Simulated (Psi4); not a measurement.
**Run report: SnHClF, single-point calculation**

The run: single-point calculation of SnHClF, multiplicity 2, SMILES [F][SnH][Cl]. Method and program: MP2/def2-SVPD, UHF, core potentials def2 (Psi4 1.11).

The geometry comes from this level: PBE0-D4/def2-TZVP.

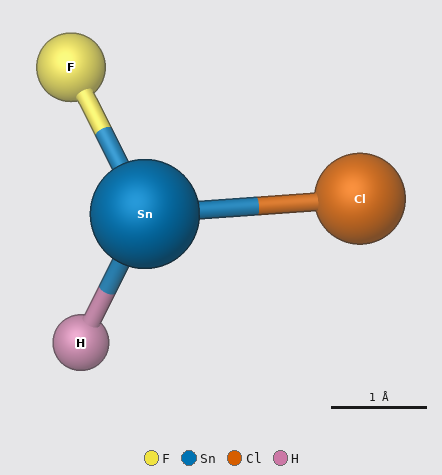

Figure 1. The structure as given in the input (ball-and-stick view, seen at a tilt). Sticks mark near contacts. Bond lengths as drawn: Cl–Sn 2.33 Å, F–Sn 1.92 Å and H–Sn 1.74 Å.

Input (clfhsn.in):
```
memory 1600 MB

molecule m {
  0 2
  F     -1.514800     0.261000     0.860600
  Sn    -0.250500    -0.208700    -0.509900
  Cl     1.378000    -1.422400     0.633500
  H      0.442800     1.309900    -1.004300
  symmetry c1
}

set {
  basis def2-SVPD
  reference uhf
  scf_type df
  num_frozen_docc 10
  level_shift 0.5
}

e, wfn = energy('mp2', return_wfn=True)
print_variables()
```

Hardware: 1 thread of Intel Xeon @ 2.50GHz (Skylake/Cascade Lake), 16 GiB of memory available, shared host.

Command:
```bash
psi4 -i clfhsn.in -o clfhsn.out -n 1
```

What the program printed:
```
Psi4 1.11 release

   => Loading Basis Set <=

    Name: DEF2-SVPD
    Role: ORBITAL
    Keyword: BASIS

    !!!  WARNING: ECP capability is in beta. Please check occupations closely.  !!!

         ---------------------------------------------------------
                                   SCF
                              UHF Reference
                        1 Threads,   1525 MiB Core
         ---------------------------------------------------------

  ==> Geometry <==

    Molecular point group: c1
    Full point group: C1

    Geometry (in Angstrom), charge = 0, multiplicity = 2:

       Center              X                  Y                   Z               Mass
    ------------   -----------------  -----------------  -----------------  -----------------
         F           -1.456582382747     0.652614916003     0.995823380739    18.998403162730
         SN          -0.192282382747     0.182914916003    -0.374676619261   119.902201630000
         CL           1.436217617253    -1.030785083997     0.768723380739    34.968852682000
         H            0.501017617253     1.701514916003    -0.869076619261     1.007825032230

  Running in c1 symmetry.

  Rotational constants: A =      0.31255  B =      0.09644  C =      0.07524 [cm^-1]
  Rotational constants: A =   9369.99636  B =   2891.20270  C =   2255.52980 [MHz]
  Nuclear repulsion =  174.577244386633652

  Charge       = 0
  Multiplicity = 2
  Electrons    = 49
  Nalpha       = 25
  Nbeta        = 24

  ==> Algorithm <==

  SCF Algorithm Type is DF.
  DIIS enabled.
  MOM disabled.
  Fractional occupation disabled.
  Guess Type is SAD.
  Energy threshold   = 1.00e-08
  Density threshold  = 1.00e-08
  Integral threshold = 1.00e-12

  ==> Primary Basis <==

  Basis Set: DEF2-SVPD
    Blend: DEF2-SVPD
    Number of shells: 36
    Number of basis functions: 90
    Number of Cartesian functions: 97
    Spherical Harmonics?: true
    Max angular momentum: 2

  Core potential: DEF2-SVPD
    Number of shells: 4
    Number of ECP primitives: 18
    Number of ECP core electrons: 28
    Max angular momentum: 3

   => Loading Basis Set <=

    Name: (DEF2-SVPD AUX)
    Role: JKFIT
    Keyword: DF_BASIS_SCF

  ==> Integral Setup <==

  DFHelper Memory: AOs need 0.030 GiB; user supplied 1.118 GiB.
  SCF_SUBTYPE=INCORE selected. In-core MEM_DF algorithm will be used.
  Using in-core AOs.

  ==> MemDFJK: Density-Fitted J/K Matrices <==

    J tasked:                   Yes
    K tasked:                   Yes
    wK tasked:                   No
    Memory [MiB]:              1144
    Algorithm:                 Core
    Schwarz Cutoff:           1E-12
    Mask sparsity (%):       1.4074
    Fitting Condition:        1E-10

   => Auxiliary Basis Set <=

  Basis Set: (DEF2-SVPD AUX)
    Blend: DEF2-UNIVERSAL-JKFIT
    Number of shells: 115
    Number of basis functions: 441
    Number of Cartesian functions: 577
    Spherical Harmonics?: true
    Max angular momentum: 5

  Minimum eigenvalue in the overlap matrix is 2.1676476776E-03.
  Reciprocal condition number of the overlap matrix is 3.7584573508E-04.
    Using symmetric orthogonalization.

  ==> Pre-Iterations <==

  SCF Guess: Superposition of Atomic Densities via on-the-fly atomic UHF (no occupation information).

   -------------------------
    Irrep   Nso     Nmo
   -------------------------
     A         90      90
   -------------------------
    Total      90      90
   -------------------------

  ==> Iterations <==

                           Total Energy        Delta E     RMS |[F,P]|

   @DF-UHF iter SAD:  -770.92819708338527   -7.70928e+02   0.00000e+00
   @DF-UHF iter   1:  -772.61598251564260   -1.68779e+00   5.07705e-03 ADIIS/DIIS
   @DF-UHF iter   2:  -772.67301396607718   -5.70315e-02   3.38863e-03 ADIIS/DIIS
   @DF-UHF iter   3:  -772.70206748621399   -2.90535e-02   4.30938e-04 ADIIS/DIIS
   @DF-UHF iter   4:  -772.70316738589372   -1.09990e-03   1.52812e-04 ADIIS/DIIS
   @DF-UHF iter   5:  -772.70353008275561   -3.62697e-04   4.31799e-05 DIIS
   @DF-UHF iter   6:  -772.70356732153857   -3.72388e-05   1.58401e-05 DIIS
   @DF-UHF iter   7:  -772.70357297255373   -5.65102e-06   8.35768e-06 DIIS
   @DF-UHF iter   8:  -772.70357509464463   -2.12209e-06   4.28632e-06 DIIS
   @DF-UHF iter   9:  -772.70357580243819   -7.07794e-07   1.84745e-06 DIIS
   @DF-UHF iter  10:  -772.70357590481001   -1.02372e-07   8.31896e-07 DIIS
   @DF-UHF iter  11:  -772.70357592411278   -1.93028e-08   2.75828e-07 DIIS
   @DF-UHF iter  12:  -772.70357592577864   -1.66585e-09   9.66878e-08 DIIS
   @DF-UHF iter  13:  -772.70357592595235   -1.73713e-10   3.73379e-08 DIIS
   @DF-UHF iter  14:  -772.70357592597350   -2.11458e-11   1.66337e-08 DIIS
   @DF-UHF iter  15:  -772.70357592597964   -6.13909e-12   6.41697e-09 DIIS
  Energy and wave function converged.

  ==> Post-Iterations <==

   @Spin Contamination Metric:   1.277218561E-02
   @S^2 Expected:                7.500000000E-01
   @S^2 Observed:                7.627721856E-01
   @S   Expected:                5.000000000E-01
   @S   Observed:                5.000000000E-01

    Orbital Energies [Eh]
    ---------------------

    Alpha Occupied:

       1A   -104.802222     2A    -26.254344     3A    -10.562798
       4A     -8.038719     5A     -8.034809     6A     -8.034485
       7A     -5.939000     8A     -4.130053     9A     -4.126747
      10A     -4.124162    11A     -1.521681    12A     -1.398754
      13A     -1.393732    14A     -1.391030    15A     -1.389773
      16A     -1.376312    17A     -1.083024    18A     -0.714611
      19A     -0.624524    20A     -0.618560    21A     -0.589858
      22A     -0.517834    23A     -0.478707    24A     -0.470009
      25A     -0.379369

    Alpha Virtual:

      26A      0.052226    27A      0.060429    28A      0.067002
      29A      0.110794    30A      0.137507    31A      0.144292
      32A      0.150152    33A      0.162387    34A      0.164162
      35A      0.192355    36A      0.195843    37A      0.206547
      38A      0.229189    39A      0.260931    40A      0.264178
      41A      0.326917    42A      0.334687    43A      0.337133
      44A      0.376052    45A      0.386883    46A      0.393333
      47A      0.403977    48A      0.413608    49A      0.426986
      50A      0.450418    51A      0.462189    52A      0.540063
      53A      0.566961    54A      0.615706    55A      0.640937
      56A      0.670587    57A      0.678660    58A      0.747924
      59A      0.796616    60A      0.815425    61A      0.841683
      62A      0.950888    63A      0.961997    64A      0.996912
      65A      1.018626    66A      1.075658    67A      1.233565
      68A      1.239007    69A      1.261766    70A      1.281442
      71A      1.316289    72A      1.339521    73A      1.355142
      74A      1.645497    75A      1.732835    76A      1.807044
      77A      1.907618    78A      1.946633    79A      2.149688
      80A      2.160453    81A      2.249203    82A      3.750907
      83A      3.753893    84A      3.775209    85A      3.794738
      86A      3.802362    87A     15.412712    88A     16.110525
      89A     16.148766    90A     52.682629

    Beta Occupied:

       1A   -104.801023     2A    -26.251325     3A    -10.561529
       4A     -8.035384     5A     -8.033861     6A     -8.032704
       7A     -5.933138     8A     -4.125974     9A     -4.123831
      10A     -4.119777    11A     -1.514069    12A     -1.394896
      13A     -1.387526    14A     -1.386917    15A     -1.385413
      16A     -1.371308    17A     -1.072874    18A     -0.683618
      19A     -0.616252    20A     -0.607355    21A     -0.562115
      22A     -0.483724    23A     -0.469735    24A     -0.461246

    Beta Virtual:

      25A     -0.032311    26A      0.062690    27A      0.076189
      28A      0.082067    29A      0.123713    30A      0.144567
      31A      0.149664    32A      0.157146    33A      0.166982
      34A      0.167910    35A      0.195696    36A      0.208933
      37A      0.215353    38A      0.245822    39A      0.268632
      40A      0.275310    41A      0.329899    42A      0.338477
      43A      0.341050    44A      0.382111    45A      0.395598
      46A      0.401194    47A      0.412185    48A      0.426067
      49A      0.436161    50A      0.459939    51A      0.478966
      52A      0.553252    53A      0.572290    54A      0.621648
      55A      0.671856    56A      0.686947    57A      0.690547
      58A      0.754446    59A      0.806698    60A      0.827812
      61A      0.849316    62A      0.957831    63A      0.965295
      64A      1.001762    65A      1.024820    66A      1.101263
      67A      1.237076    68A      1.243061    69A      1.269106
      70A      1.285943    71A      1.321233    72A      1.343484
      73A      1.360017    74A      1.651582    75A      1.739737
      76A      1.811284    77A      1.932583    78A      1.968997
      79A      2.158746    80A      2.171493    81A      2.260064
      82A      3.754128    83A      3.757963    84A      3.780767
      85A      3.798318    86A      3.805477    87A     15.425867
      88A     16.114011    89A     16.151428    90A     52.684959

    Final Occupation by Irrep:
              A
    DOCC [    24 ]
    SOCC [     1 ]
    NA   [    25 ]
    NB   [    24 ]

  @DF-UHF Final Energy:  -772.70357592597964

   => Energetics <=

    Nuclear Repulsion Energy =            174.5772443866336516
    One-Electron Energy =               -1499.1509299029130489
    Two-Electron Energy =                 551.8701095902998759
    Total Energy =                       -772.7035759259796350

  UHF NO Occupations:
  HONO-2 :   23  A 1.9992095
  HONO-1 :   24  A 1.9949015
  HONO-0 :   25  A 1.0000000
  LUNO+0 :   26  A 0.0050985
  LUNO+1 :   27  A 0.0007905
  LUNO+2 :   28  A 0.0002633
  LUNO+3 :   29  A 0.0000938

Computation Completed

Properties will be evaluated at   0.000000,   0.000000,   0.000000 [a0]

Properties computed using the SCF density matrix

 Multipole Moments:

 ------------------------------------------------------------------------------------
     Multipole            Electronic (a.u.)      Nuclear  (a.u.)        Total (a.u.)
 ------------------------------------------------------------------------------------

 L = 1.  Multiply by 2.5417464519 to convert [e a0] to [Debye]
 Dipole X            :        -14.2898299           14.3189523            0.0291224
 Dipole Y            :         11.3421801          -11.1950571            0.1471229
 Dipole Z            :        -25.7922319           24.4128912           -1.3793407
 Magnitude           :                                                    1.3874704

 ------------------------------------------------------------------------------------

	total time  =          2 seconds =       0.03 minutes

  //>>>>>>>>>>>>>>>>>>>>>>>>>>>>>>>>>>>//
  //               DFMP2               //
  //<<<<<<<<<<<<<<<<<<<<<<<<<<<<<<<<<<<//

   => Loading Basis Set <=

    Name: (DEF2-SVPD AUX)
    Role: RIFIT
    Keyword: DF_BASIS_MP2

	 --------------------------------------------------------
	                          DF-MP2
	      2nd-Order Density-Fitted Moller-Plesset Theory
	              UMP2 Wavefunction,   1 Threads

	 --------------------------------------------------------

	 --------------------------------------------------------
	                 NBF =    90, NAUX =   295
	 --------------------------------------------------------
	   CLASS    FOCC     OCC    AOCC    AVIR     VIR    FVIR
	   ALPHA      10      25      15      65      65       0
	    BETA      10      24      14      66      66       0
	 --------------------------------------------------------

	-----------------------------------------------------------
	 ==================> DF-MP2 Energies <====================
	-----------------------------------------------------------
	 Reference Energy          =    -772.7035759259796350 [Eh]
	 Singles Energy            =      -0.0000000000000000 [Eh]
	 Same-Spin Energy          =      -0.1216809935370154 [Eh]
	 Opposite-Spin Energy      =      -0.3220477667028567 [Eh]
	 Correlation Energy        =      -0.4437287602398721 [Eh]
	 Total Energy              =    -773.1473046862195133 [Eh]
	-----------------------------------------------------------
	 ================> DF-SCS-MP2 Energies <==================
	-----------------------------------------------------------
	 SCS Same-Spin Scale       =       0.3333333333333333 [-]
	 SCS Opposite-Spin Scale   =       1.2000000000000000 [-]
	 SCS Same-Spin Energy      =      -0.0405603311790051 [Eh]
	 SCS Opposite-Spin Energy  =      -0.3864573200434281 [Eh]
	 SCS Correlation Energy    =      -0.4270176512224332 [Eh]
	 SCS Total Energy          =    -773.1305935772020348 [Eh]
	-----------------------------------------------------------

	total time  =          0 seconds =       0.00 minutes

  Variable Map:
  ----------------------------------------------------------------------------
  "CURRENT CORRELATION ENERGY"           =>      -0.443728760240
  "CURRENT ENERGY"                       =>    -773.147304686220
  "CURRENT REFERENCE ENERGY"             =>    -772.703575925980
  "CUSTOM SCS-MP2 CORRELATION ENERGY"    =>      -0.427017651222
  "CUSTOM SCS-MP2 TOTAL ENERGY"          =>    -773.130593577202
  "DD SOLVATION ENERGY"                  =>       0.000000000000
  "HF KINETIC ENERGY"                    =>     641.844294586601
  "HF POTENTIAL ENERGY"                  =>   -1414.547870512581
  "HF TOTAL ENERGY"                      =>    -772.703575925980
  "HF VIRIAL RATIO"                      =>       2.203880103700
  "MP2 CORRELATION ENERGY"               =>      -0.443728760240
  "MP2 DOUBLES ENERGY"                   =>      -0.443728760240
  "MP2 OPPOSITE-SPIN CORRELATION ENERGY" =>      -0.322047766703
  "MP2 SAME-SPIN CORRELATION ENERGY"     =>      -0.121680993537
  "MP2 SINGLES ENERGY"                   =>      -0.000000000000
  "MP2 TOTAL ENERGY"                     =>    -773.147304686220
  "NUCLEAR REPULSION ENERGY"             =>     174.577244386634
  "ONE-ELECTRON ENERGY"                  =>   -1499.150929902913
  "PCM POLARIZATION ENERGY"              =>       0.000000000000
  "PE ENERGY"                            =>       0.000000000000
  "SCF ITERATION ENERGY"                 =>    -772.703575925980
  "SCF ITERATIONS"                       =>      15.000000000000
  "SCF TOTAL ENERGY"                     =>    -772.703575925980
  "SCS-MP2 CORRELATION ENERGY"           =>      -0.427017651222
  "SCS-MP2 TOTAL ENERGY"                 =>    -773.130593577202
  "TWO-ELECTRON ENERGY"                  =>     551.870109590300

  Array Variable Map:
  ----------------------------------------------------------------------------
  "CURRENT DIPOLE"                       =>       0.029122379455 ... -1.379340678844 1 by 3
  "SCF DIPOLE"                           =>       0.029122379455 ... -1.379340678844 1 by 3
  "SCF TOTAL ENERGIES"                   =>    -770.928197083385 ... -772.703575925980 1 by 16

    Psi4 run time: 0:00:02.31
```

Summary:

| quantity | value |
| --- | --- |
| outcome | converged |
| total energy | −773.147305 hartree |
| SCF energy | −772.703576 hartree |
| MP2 energy | −773.147305 hartree |
| correlation energy | −0.443729 hartree |
| basis functions | 90 |
| ⟨S²⟩ | 0.763 |
| wall time | 3.6 s |
| peak memory | 0.22 GiB |
